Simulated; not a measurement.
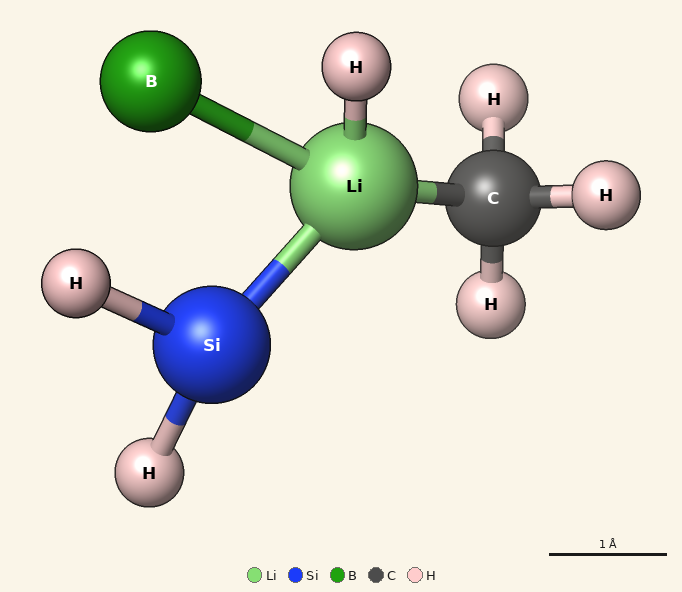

The structure as it stands in the input.

The calculation was set up as follows.

```yaml
crystal:
  periodic: [false, false, false]
  atoms:
    - {symbol: Li, position_ang: [0.044416, -0.061729, -0.380228]}
    - {symbol: Si, position_ang: [-0.415029, 1.442847, 0.670579]}
    - {symbol: B, position_ang: [-1.613541, 0.987810, -1.314774]}
    - {symbol: C, position_ang: [0.901295, -1.309362, 0.058067]}
    - {symbol: H, position_ang: [-1.444941, 2.343384, -0.013201]}
    - {symbol: H, position_ang: [-0.694207, 1.493726, 2.126534]}
    - {symbol: H, position_ang: [-0.143065, 0.019453, -1.603876]}
    - {symbol: H, position_ang: [0.412977, -2.241353, -0.250151]}
    - {symbol: H, position_ang: [1.068943, -1.367083, 1.135592]}
    - {symbol: H, position_ang: [1.883172, -1.307694, -0.428552]}
basis:
  gaussian: {orbitals: def2-SVP}
hamiltonian: {xc: pbe, dispersion: d4}
relax: {f_tol: 0.03, max_steps: 250}
```

Command:

```sh
dft run in.yaml --threads 2 --pin off --events-out ev --progress --plain --max-ram 4352MiB
```

Output (its end):

```
992 factors; their error is unknown
mean field -9881.01686939 eV, -363.1206723563 hartree, gradient 2.3e-5 eV, S^2 0.000000; 1 other end points of the search recorded, 0 dependent functions left out
the calculation of the forces begins
reference -9881.01692735 eV, -363.1206744863 hartree; 17, 17 occupied and 68, 68 virtual orbitals, 992 factors
Total energy: -9881.18607032 eV, -363.1268903758 hartree
Atom 0 at    -0.780176    -0.749635    -1.159459 Å, force    -0.001249     0.000365    -0.005399 eV/Å
Atom 1 at    -0.097023     0.615989     0.721681 Å, force    -0.002325     0.012619    -0.001900 eV/Å
Atom 2 at    -0.914669     1.357580    -0.796355 Å, force     0.011169     0.017373     0.001354 eV/Å
Atom 3 at     0.932269    -1.028472     0.456987 Å, force     0.017870     0.005612     0.013146 eV/Å
Atom 4 at    -1.650558     2.323449    -0.800124 Å, force    -0.001916    -0.007399    -0.008742 eV/Å
Atom 5 at    -0.493440     0.718160     2.166973 Å, force    -0.002336    -0.007277     0.007885 eV/Å
Atom 6 at    -0.545509     0.937582    -1.917014 Å, force    -0.011255    -0.013275     0.007148 eV/Å
Atom 7 at     0.431429    -1.934089     0.020228 Å, force    -0.006548     0.001794    -0.015919 eV/Å
Atom 8 at     1.268502    -1.391205     1.449132 Å, force     0.000309    -0.002575     0.003004 eV/Å
Atom 9 at     1.849193    -0.849361    -0.142060 Å, force    -0.003719    -0.007237    -0.000576 eV/Å
Dipole moment:     0.100574    -1.116591    -0.390033 e Å
```

Timing: the calculation behind this (10 atoms in its input) needed 40 s of wall time on 2 threads of Arm Neoverse V2. The host was shared, and the program was a development build.
